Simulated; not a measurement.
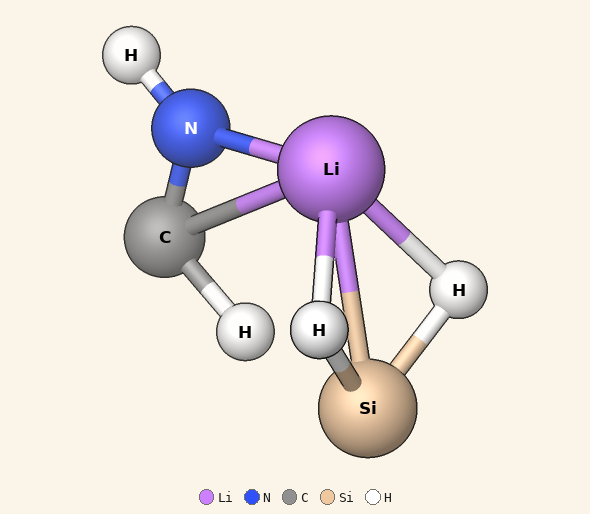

The computed structure is the end point of a PBE0-D4/def2-TZVP optimisation. No frequency run is at hand to confirm it as a minimum. Level of theory: RKS PBE-D4/def2-TZVPP.

Computed properties:

The species is CH₄LiNSi.
- dispersion correction: −13.4 kJ/mol

The PBE-D4/def2-TZVPP run behind this (8 atoms in its input) took 1.9 s (wall time) on 2 threads of Intel Xeon 6975P-C. The host was shared, and the program was a development build.
